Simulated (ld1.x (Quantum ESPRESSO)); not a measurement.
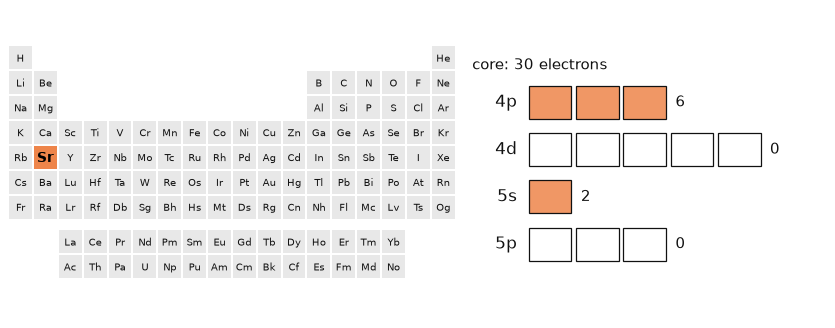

Left, the place of strontium in the periodic table; right, the valence shells of the reference configuration: a box for each of the 2l + 1 orbitals, shaded by the share of the shell that is filled, with the electron count at the right.

## Pseudopotential generation: Sr (part 1 of 2)

System: strontium (Sr, Z = 38), core [Ar] 3d10 4s2, reference valence 4p6 4d0 5s2 5p0, valence charge 8.
Method: TM potential, LDA (PZ), scalar-relativistic, made with ld1.x (Quantum ESPRESSO) 7.5.

### Input file
```
 &input
   title='Sr', zed=38., rel=1, dft='PZ', iswitch=3,
   config='[Kr] 4d0 5s2 5p0',
   nld=3, rlderiv=3.15, eminld=-4.0, emaxld=5.0, deld=0.02
 /
 &inputp
   pseudotype=2, tm=.true., lloc=1,
   nlcc=.true., new_core_ps=.true., rcore=1.50,
   file_pseudopw='Sr.UPF', file_wfcaegen='ae.wfc', file_wfcncgen='nc.wfc', file_beta='beta', file_chi='chi'
 /
3
5S  1  0   2.00   0.00  2.90  2.90  0.0
4D  3  2   0.00   0.00  2.50  2.50  0.0
4P  2  1   6.00   0.00  1.95  1.95  0.0
 &test
   configts(1)='4p6 4d0 5s2 5p0'
 /
```

### Input of the test run
```
 &input
   title='Sr', zed=38., rel=1, dft='PZ', iswitch=2,
   config='[Kr] 4d0 5s2 5p0'
 /
 &test
   file_pseudo='Sr.UPF', nconf=10,
   configts(1)='4p6 4d0 5s2 5p0',
   configts(2)='4p6 4d0 5s1 5p0',
   configts(3)='4p6 4d0 5s0 5p0',
   configts(4)='4p6 4d0 5s1.5 5p0',
   configts(5)='4p6 4d1 5s1 5p0',
   configts(6)='4p5 4d0 5s2 5p0',
   configts(7)='4p6 4d1 5s0 5p0',
   configts(8)='4p6 4d0 5s0 5p1',
   configts(9)='4p6 4d0 5s1 5p0', lsdts(9)=1,
   configts(10)='4p6 4d0 5s1.5 5p0', lsdts(10)=1
 /
```

Hardware: 1 CPU thread, shared host.

Launched with:
```bash
ld1.x < Sr.in > Sr.out
```

### Log
```
     Program LD1 v.7.5
     --------------------------- All-electron run ----------------------------

     Sr
     scalar relativistic calculation

     atomic number is 38.00
     dft =PZ   lsd =0 sic =0 latt =0  beta=0.20 tr2=1.0E-14
     Exchange-correlation= PZ
                           (   1   1   0   0   0   0   0)
     mesh =1221 r(mesh) = 100.72700 a.u. xmin = -7.00 dx = 0.01250
     1 Ry =  13.60569312 eV, c = 137.03599908

     n l     nl                  e(Ry)          e(Ha)          e(eV)
     1 0     1S 1( 2.00)     -1169.5780      -584.7890    -15912.9200
     2 0     2S 1( 2.00)      -158.4010       -79.2005     -2155.1551
     2 1     2P 1( 6.00)      -140.8703       -70.4352     -1916.6387
     3 0     3S 1( 2.00)       -24.4531       -12.2266      -332.7019
     3 1     3P 1( 6.00)       -18.7969        -9.3984      -255.7447
     4 0     4S 1( 2.00)        -3.0069        -1.5034       -40.9107
     4 1     4P 1( 6.00)        -1.6798        -0.8399       -22.8544
     3 2     3D 1(10.00)        -9.4247        -4.7124      -128.2301
     4 2     4D 1( 0.00)        -0.1033        -0.0516        -1.4052
     5 0     5S 1( 2.00)        -0.2679        -0.1340        -3.6456
     5 1     5P 1( 0.00)        -0.0970        -0.0485        -1.3204

     final scf error:  7.5E-15 reached in  29 iterations

     Etot =   -6351.628563 Ry,   -3175.814281 Ha,  -86418.309059 eV

     Ekin =    6511.440608 Ry,    3255.720304 Ha,   88592.662697 eV
     Encl =  -15304.397763 Ry,   -7652.198882 Ha, -208226.939399 eV
     Eh   =    2643.716576 Ry,    1321.858288 Ha,   35969.596440 eV
     Exc  =    -202.387984 Ry,    -101.193992 Ha,   -2753.628797 eV

     normalization and overlap integrals

     s(1S/1S) =  1.000000  <r> =   0.0392  <r2> =    0.0021  r(max) =   0.0257
     s(2S/2S) =  1.000000  <r> =   0.1727  <r2> =    0.0352  r(max) =   0.1459
     s(2P/2P) =  1.000000  <r> =   0.1505  <r2> =    0.0277  r(max) =   0.1165
     s(3S/3S) =  1.000000  <r> =   0.4931  <r2> =    0.2792  r(max) =   0.4382
     s(3P/3P) =  1.000000  <r> =   0.4992  <r2> =    0.2911  r(max) =   0.4328
     s(4S/4S) =  1.000000  <r> =   1.3557  <r2> =    2.0925  r(max) =   1.1911
     s(4P/4P) =  1.000000  <r> =   1.5695  <r2> =    2.8460  r(max) =   1.3164
     s(3D/3D) =  1.000000  <r> =   0.4986  <r2> =    0.3033  r(max) =   0.3772
     s(4D/4D) =  1.000000  <r> =   3.4567  <r2> =   15.4589  r(max) =   2.1434
     s(5S/5S) =  1.000000  <r> =   4.2710  <r2> =   20.8157  r(max) =   3.6234
     s(5P/5P) =  1.000000  <r> =   5.8398  <r2> =   39.2658  r(max) =   4.8303

     ------------------------ End of All-electron run ------------------------

     --------------------- Generating NC pseudopotential ---------------------

      Generating local pot.: lloc=1, matching radius rcloc =   1.9500

      Computing core charge for nlcc:

       r > 1.51 : true rho core
      Core charge pseudized with two Bessel functions
      Integrated core pseudo-charge :   3.90

      Wfc   5S  rcut= 2.893  Using Troullier-Martins method

      Wfc   4D  rcut= 2.490  Using Troullier-Martins method

     ------------------- End of pseudopotential generation -------------------

     --------------------------- All-electron run ----------------------------

     Sr
     scalar relativistic calculation

     atomic number is 38.00
     dft =PZ   lsd =0 sic =0 latt =0  beta=0.20 tr2=1.0E-14
     Exchange-correlation= PZ
                           (   1   1   0   0   0   0   0)
     mesh =1221 r(mesh) = 100.72700 a.u. xmin = -7.00 dx = 0.01250
     1 Ry =  13.60569312 eV, c = 137.03599908

     n l     nl                  e(Ry)          e(Ha)          e(eV)
     1 0     1S 1( 2.00)     -1169.5780      -584.7890    -15912.9200
     2 0     2S 1( 2.00)      -158.4010       -79.2005     -2155.1551
     2 1     2P 1( 6.00)      -140.8703       -70.4352     -1916.6387
     3 0     3S 1( 2.00)       -24.4531       -12.2266      -332.7019
     3 1     3P 1( 6.00)       -18.7969        -9.3984      -255.7447
     4 0     4S 1( 2.00)        -3.0069        -1.5034       -40.9107
     4 1     4P 1( 6.00)        -1.6798        -0.8399       -22.8544
     3 2     3D 1(10.00)        -9.4247        -4.7124      -128.2301
     4 2     4D 1( 0.00)        -0.1033        -0.0516        -1.4052
     5 0     5S 1( 2.00)        -0.2679        -0.1340        -3.6456
     5 1     5P 1( 0.00)        -0.0970        -0.0485        -1.3204

     final scf error:  7.5E-15 reached in  29 iterations

     Etot =   -6351.628563 Ry,   -3175.814281 Ha,  -86418.309059 eV

     Ekin =    6511.440608 Ry,    3255.720304 Ha,   88592.662697 eV
     Encl =  -15304.397763 Ry,   -7652.198882 Ha, -208226.939399 eV
     Eh   =    2643.716576 Ry,    1321.858288 Ha,   35969.596440 eV
     Exc  =    -202.387984 Ry,    -101.193992 Ha,   -2753.628797 eV

     normalization and overlap integrals

     s(1S/1S) =  1.000000  <r> =   0.0392  <r2> =    0.0021  r(max) =   0.0257
     s(2S/2S) =  1.000000  <r> =   0.1727  <r2> =    0.0352  r(max) =   0.1459
     s(2P/2P) =  1.000000  <r> =   0.1505  <r2> =    0.0277  r(max) =   0.1165
     s(3S/3S) =  1.000000  <r> =   0.4931  <r2> =    0.2792  r(max) =   0.4382
     s(3P/3P) =  1.000000  <r> =   0.4992  <r2> =    0.2911  r(max) =   0.4328
     s(4S/4S) =  1.000000  <r> =   1.3557  <r2> =    2.0925  r(max) =   1.1911
     s(4P/4P) =  1.000000  <r> =   1.5695  <r2> =    2.8460  r(max) =   1.3164
     s(3D/3D) =  1.000000  <r> =   0.4986  <r2> =    0.3033  r(max) =   0.3772
     s(4D/4D) =  1.000000  <r> =   3.4567  <r2> =   15.4589  r(max) =   2.1434
     s(5S/5S) =  1.000000  <r> =   4.2710  <r2> =   20.8157  r(max) =   3.6234
     s(5P/5P) =  1.000000  <r> =   5.8398  <r2> =   39.2658  r(max) =   4.8303

     ------------------------ End of All-electron run ------------------------

     Computing logarithmic derivative in   3.13831
     Computing logarithmic derivative in   3.13831
     Computing the partial wave expansion
     R is outside the sphere for l=    0 j= 0.00
       no projector for channel:   1
     R is outside the sphere for l=    2 j= 0.00

     ---------------------- Testing the pseudopotential ----------------------

     Sr
     scalar relativistic calculation

     atomic number is 38.00   valence charge is  8.00
     dft =PZ   lsd =0 sic =0 latt =0  beta=0.20 tr2=1.0E-14
     mesh =1221 r(mesh) = 100.72700 xmin = -7.00 dx = 0.01250

     n l     nl             e AE (Ry)        e PS (Ry)    De AE-PS (Ry)
     2 1     4P   1( 6.00)       -1.67977       -1.67978        0.00001
     3 2     4D   1( 0.00)       -0.10328       -0.10328       -0.00000
     1 0     5S   1( 2.00)       -0.26795       -0.26795       -0.00000
     3 1     5P   1( 0.00)       -0.09705       -0.09827        0.00122

     eps = 6.5E-15  iter = 16

     Etot =   -6351.628563 Ry,   -3175.814281 Ha,  -86418.309059 eV
     Etotps =   -41.311211 Ry,     -20.655605 Ha,    -562.067656 eV

     Ekin =      14.092081 Ry,       7.046041 Ha,     191.732531 eV
     Encl =     -72.398991 Ry,     -36.199495 Ha,    -985.038449 eV
     Ehrt =      27.821194 Ry,      13.910597 Ha,     378.526632 eV
     Ecxc =     -11.317621 Ry,      -5.658810 Ha,    -153.984073 eV
     (Ecc =      -3.982259 Ry,      -1.991129 Ha,     -54.181390 eV)
     Epseu=       0.492125 Ry,       0.246063 Ha,       6.695702 eV

     ---------------------- End of pseudopotential test ----------------------
```

### Output of the test run (extracts)
```
     ---------------------- Testing the pseudopotential ----------------------

     Sr
     scalar relativistic calculation

     atomic number is 38.00   valence charge is  8.00
     dft =PZ   lsd =0 sic =0 latt =0  beta=0.20 tr2=1.0E-14
     mesh =1221 r(mesh) = 100.72700 xmin = -7.00 dx = 0.01250

     n l     nl             e AE (Ry)        e PS (Ry)    De AE-PS (Ry)
     2 1     4P   1( 6.00)       -1.67977       -1.67978        0.00001
     3 2     4D   1( 0.00)       -0.10328       -0.10328       -0.00000
     1 0     5S   1( 2.00)       -0.26795       -0.26795       -0.00000
     3 1     5P   1( 0.00)       -0.09705       -0.09827        0.00122

     eps = 6.5E-15  iter = 16

     Etot =   -6351.628563 Ry,   -3175.814281 Ha,  -86418.309059 eV
     Etotps =   -41.311211 Ry,     -20.655605 Ha,    -562.067656 eV

     Ekin =      14.092081 Ry,       7.046041 Ha,     191.732531 eV
     Encl =     -72.398991 Ry,     -36.199495 Ha,    -985.038449 eV
     Ehrt =      27.821194 Ry,      13.910597 Ha,     378.526632 eV
     Ecxc =     -11.317621 Ry,      -5.658810 Ha,    -153.984073 eV
     (Ecc =      -3.982259 Ry,      -1.991129 Ha,     -54.181390 eV)
     Epseu=       0.492125 Ry,       0.246063 Ha,       6.695702 eV

     ---------------------- End of pseudopotential test ----------------------

     ---------------------- Testing the pseudopotential ----------------------

     Sr
     scalar relativistic calculation

     atomic number is 38.00   valence charge is  8.00
     dft =PZ   lsd =0 sic =0 latt =0  beta=0.20 tr2=1.0E-14
     mesh =1221 r(mesh) = 100.72700 xmin = -7.00 dx = 0.01250

     n l     nl             e AE (Ry)        e PS (Ry)    De AE-PS (Ry)
     2 1     4P   1( 6.00)       -2.14742       -2.14538       -0.00204
     3 2     4D   1( 0.00)       -0.51418       -0.51400       -0.00018
     1 0     5S   1( 1.00)       -0.63115       -0.63118        0.00003
     3 1     5P   1( 0.00)       -0.40844       -0.41106        0.00262

     eps = 1.6E-15  iter = 14

     Etot =   -6351.182909 Ry,   -3175.591455 Ha,  -86412.245632 eV
     Etotps =   -40.865481 Ry,     -20.432740 Ha,    -556.003188 eV
     dEtot_ae =       0.445654 Ry
     dEtot_ps =       0.445730 Ry,   Delta E=      -0.000077 Ry

     Ekin =      14.080620 Ry,       7.040310 Ha,     191.576592 eV
     Encl =     -68.645243 Ry,     -34.322621 Ha,    -933.966106 eV
     Ehrt =      24.398555 Ry,      12.199278 Ha,     331.959255 eV
     Ecxc =     -11.018009 Ry,      -5.509004 Ha,    -149.907643 eV
     (Ecc =      -3.982259 Ry,      -1.991129 Ha,     -54.181390 eV)
     Epseu=       0.318596 Ry,       0.159298 Ha,       4.334714 eV

     ---------------------- End of pseudopotential test ----------------------

     ---------------------- Testing the pseudopotential ----------------------

     Sr
     scalar relativistic calculation

     atomic number is 38.00   valence charge is  8.00
     dft =PZ   lsd =0 sic =0 latt =0  beta=0.20 tr2=1.0E-14
     mesh =1221 r(mesh) = 100.72700 xmin = -7.00 dx = 0.01250

     n l     nl             e AE (Ry)        e PS (Ry)    De AE-PS (Ry)
     2 1     4P   1( 6.00)       -2.69398       -2.68504       -0.00894  !
     3 2     4D   1( 0.00)       -0.98484       -0.98277       -0.00206
     1 0     5S   1( 0.00)       -0.99654       -0.99633       -0.00020
     3 1     5P   1( 0.00)       -0.71099       -0.71624        0.00525  !

     eps = 9.8E-16  iter = 12

     Etot =   -6350.361125 Ry,   -3175.180562 Ha,  -86401.064681 eV
     Etotps =   -40.043797 Ry,     -20.021899 Ha,    -544.823615 eV
     dEtot_ae =       1.267438 Ry
     dEtot_ps =       1.267414 Ry,   Delta E=       0.000025 Ry

     Ekin =      14.069155 Ry,       7.034577 Ha,     191.420600 eV
     Encl =     -64.277426 Ry,     -32.138713 Ha,    -874.538936 eV
     Ehrt =      20.883019 Ry,      10.441509 Ha,     284.127947 eV
     Ecxc =     -10.718544 Ry,      -5.359272 Ha,    -145.833226 eV
     (Ecc =      -3.982259 Ry,      -1.991129 Ha,     -54.181390 eV)

     ---------------------- End of pseudopotential test ----------------------

     ---------------------- Testing the pseudopotential ----------------------

     Sr
     scalar relativistic calculation

     atomic number is 38.00   valence charge is  8.00
     dft =PZ   lsd =0 sic =0 latt =0  beta=0.20 tr2=1.0E-14
     mesh =1221 r(mesh) = 100.72700 xmin = -7.00 dx = 0.01250

     n l     nl             e AE (Ry)        e PS (Ry)    De AE-PS (Ry)
     2 1     4P   1( 6.00)       -1.90216       -1.90161       -0.00055
     3 2     4D   1( 0.00)       -0.29834       -0.29838        0.00004
     1 0     5S   1( 1.50)       -0.44374       -0.44381        0.00006
     3 1     5P   1( 0.00)       -0.24635       -0.24823        0.00188

     eps = 5.1E-15  iter = 14

     Etot =   -6351.451231 Ry,   -3175.725616 Ha,  -86415.896340 eV
     Etotps =   -41.133853 Ry,     -20.566926 Ha,    -559.654580 eV
     dEtot_ae =       0.177332 Ry
     dEtot_ps =       0.177358 Ry,   Delta E=      -0.000026 Ry

     Ekin =      14.088527 Ry,       7.044264 Ha,     191.684181 eV
     Encl =     -70.612352 Ry,     -35.306176 Ha,    -960.729993 eV
     Ehrt =      26.140121 Ry,      13.070060 Ha,     355.654461 eV
     Ecxc =     -11.171881 Ry,      -5.585941 Ha,    -152.001191 eV
     (Ecc =      -3.982259 Ry,      -1.991129 Ha,     -54.181390 eV)
     Epseu=       0.421732 Ry,       0.210866 Ha,       5.737962 eV

     ---------------------- End of pseudopotential test ----------------------

     ---------------------- Testing the pseudopotential ----------------------

     Sr
     scalar relativistic calculation

     atomic number is 38.00   valence charge is  8.00
     dft =PZ   lsd =0 sic =0 latt =0  beta=0.20 tr2=1.0E-14
     mesh =1221 r(mesh) = 100.72700 xmin = -7.00 dx = 0.01250

     n l     nl             e AE (Ry)        e PS (Ry)    De AE-PS (Ry)
     2 1     4P   1( 6.00)       -1.61104       -1.60585       -0.00519  !
     3 2     4D   1( 1.00)       -0.07392       -0.07349       -0.00043
     1 0     5S   1( 1.00)       -0.25111       -0.25186        0.00075
     3 1     5P   1( 0.00)       -0.09289       -0.09395        0.00107

     eps = 6.6E-15  iter = 20

     Etot =   -6351.456599 Ry,   -3175.728300 Ha,  -86415.969374 eV
     Etotps =   -41.138376 Ry,     -20.569188 Ha,    -559.716116 eV
     dEtot_ae =       0.171964 Ry
     dEtot_ps =       0.172835 Ry,   Delta E=      -0.000871 Ry

     Ekin =      14.902740 Ry,       7.451370 Ha,     202.762104 eV
     Encl =     -73.169672 Ry,     -36.584836 Ha,    -995.524100 eV
     Ehrt =      28.325315 Ry,      14.162658 Ha,     385.385547 eV
     Ecxc =     -11.422535 Ry,      -5.711267 Ha,    -155.411503 eV
     (Ecc =      -3.982259 Ry,      -1.991129 Ha,     -54.181390 eV)
     Epseu=       0.225776 Ry,       0.112888 Ha,       3.071837 eV

     ---------------------- End of pseudopotential test ----------------------

     ---------------------- Testing the pseudopotential ----------------------

     Sr
     scalar relativistic calculation

     atomic number is 38.00   valence charge is  8.00
     dft =PZ   lsd =0 sic =0 latt =0  beta=0.20 tr2=1.0E-14
     mesh =1221 r(mesh) = 100.72700 xmin = -7.00 dx = 0.01250

     n l     nl             e AE (Ry)        e PS (Ry)    De AE-PS (Ry)
     2 1     4P   1( 5.00)       -2.51293       -3.70236        1.18943  !
     3 2     4D   1( 0.00)       -0.73574       -0.73574        0.00000
     1 0     5S   1( 2.00)       -0.74740       -0.83648        0.08908  !
     3 1     5P   1( 0.00)       -0.48719       -0.39468       -0.09251  !

     eps = 5.7E-15  iter = 32

     Etot =   -6349.542692 Ry,   -3174.771346 Ha,  -86389.929343 eV
     Etotps =   -38.528873 Ry,     -19.264437 Ha,    -524.212026 eV
     dEtot_ae =       2.085871 Ry
     dEtot_ps =       2.782338 Ry,   Delta E=      -0.696467 Ry

     Ekin =      10.967489 Ry,       5.483745 Ha,     149.220296 eV
     Encl =     -54.889876 Ry,     -27.444938 Ha,    -746.814812 eV
     Ehrt =      15.075084 Ry,       7.537542 Ha,     205.106969 eV
     Ecxc =      -9.681571 Ry,      -4.840785 Ha,    -131.724479 eV
     (Ecc =      -3.982259 Ry,      -1.991129 Ha,     -54.181390 eV)

     ---------------------- End of pseudopotential test ----------------------

     ---------------------- Testing the pseudopotential ----------------------

     Sr
     scalar relativistic calculation

     atomic number is 38.00   valence charge is  8.00
     dft =PZ   lsd =0 sic =0 latt =0  beta=0.20 tr2=1.0E-14
     mesh =1221 r(mesh) = 100.72700 xmin = -7.00 dx = 0.01250

     n l     nl             e AE (Ry)        e PS (Ry)    De AE-PS (Ry)
     2 1     4P   1( 6.00)       -2.00736       -1.99867       -0.00869  !
     3 2     4D   1( 1.00)       -0.42251       -0.42133       -0.00119
     1 0     5S   1( 0.00)       -0.56747       -0.56916        0.00169
     3 1     5P   1( 0.00)       -0.35955       -0.36186        0.00231

     eps = 6.9E-15  iter = 27

     Etot =   -6351.050813 Ry,   -3175.525407 Ha,  -86410.448371 eV
     Etotps =   -40.731425 Ry,     -20.365712 Ha,    -554.179265 eV
     dEtot_ae =       0.577750 Ry
     dEtot_ps =       0.579786 Ry,   Delta E=      -0.002036 Ry

     Ekin =      15.201221 Ry,       7.600610 Ha,     206.823143 eV
     Encl =     -70.096178 Ry,     -35.048089 Ha,    -953.707089 eV
     Ehrt =      25.404031 Ry,      12.702016 Ha,     345.639451 eV
     Ecxc =     -11.228403 Ry,      -5.614201 Ha,    -152.770205 eV
     (Ecc =      -3.982259 Ry,      -1.991129 Ha,     -54.181390 eV)
     Epseu=      -0.012095 Ry,      -0.006048 Ha,      -0.164564 eV

     ---------------------- End of pseudopotential test ----------------------

     ---------------------- Testing the pseudopotential ----------------------

     Sr
     scalar relativistic calculation

     atomic number is 38.00   valence charge is  8.00
     dft =PZ   lsd =0 sic =0 latt =0  beta=0.20 tr2=1.0E-14
     mesh =1221 r(mesh) = 100.72700 xmin = -7.00 dx = 0.01250

     n l     nl             e AE (Ry)        e PS (Ry)    De AE-PS (Ry)
     2 1     4P   1( 6.00)       -2.23532       -2.22214       -0.01318  !
     3 2     4D   1( 0.00)       -0.57907       -0.57471       -0.00436
     1 0     5S   1( 0.00)       -0.67706       -0.67564       -0.00142
     3 1     5P   1( 1.00)       -0.45183       -0.45294        0.00111

     eps = 8.9E-15  iter = 16

     Etot =   -6350.959349 Ry,   -3175.479674 Ha,  -86409.203934 eV
     Etotps =   -40.644451 Ry,     -20.322226 Ha,    -552.995928 eV
     dEtot_ae =       0.669214 Ry
     dEtot_ps =       0.666760 Ry,   Delta E=       0.002455 Ry

     Ekin =      14.500849 Ry,       7.250424 Ha,     197.294101 eV
     Encl =     -68.057041 Ry,     -34.028520 Ha,    -925.963210 eV
     Ehrt =      23.875167 Ry,      11.937583 Ha,     324.838192 eV
     Ecxc =     -10.963426 Ry,      -5.481713 Ha,    -149.165010 eV
     (Ecc =      -3.982259 Ry,      -1.991129 Ha,     -54.181390 eV)

     ---------------------- End of pseudopotential test ----------------------
```

(Continued in part 2.) Outcome of the run: generated, with a ghost state.

The calculation behind this took 1.9 s (wall time) on one thread (processor not recorded).
